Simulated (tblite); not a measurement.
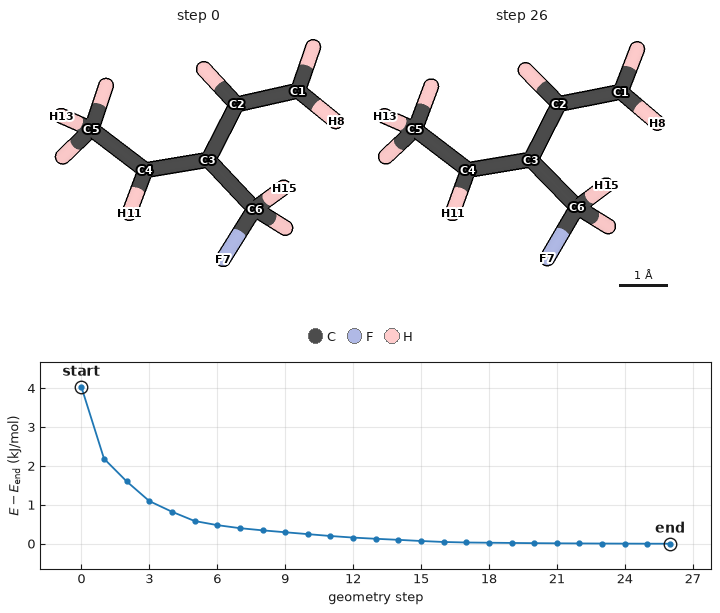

First and last geometry of a relaxation of C₆H₉F, with the history of the run. Style: stick. Shown at a tilt.

The calculation used GFN2-xTB geometry optimisation, gas phase in tblite. 

Question: Read the history and describe the run.

Answer: It converged. The energy falls by 4.04 kJ/mol in 26 geometry steps. An H atom moves most after the best rigid fit: 0.054 Å. Largest moves by element: H 0.054 Å, C 0.038 Å, F 0.031 Å. Near-neighbour distances that change, for instance: C–C 1.531 → 1.510 Å, C–H 1.081 → 1.097 Å, C–C 1.504 → 1.489 Å, C–H 1.088 → 1.077 Å. Bond angles that change, for instance: C–C–H 115.3° → 118.3°.

Cost: the GFN2-xTB geometry optimisation behind this (16 atoms in its input) took 0.22 s of wall time on one thread of Arm Neoverse N1, with a peak memory of 0.18 GiB. The host was shared with other jobs, which can slow a run.
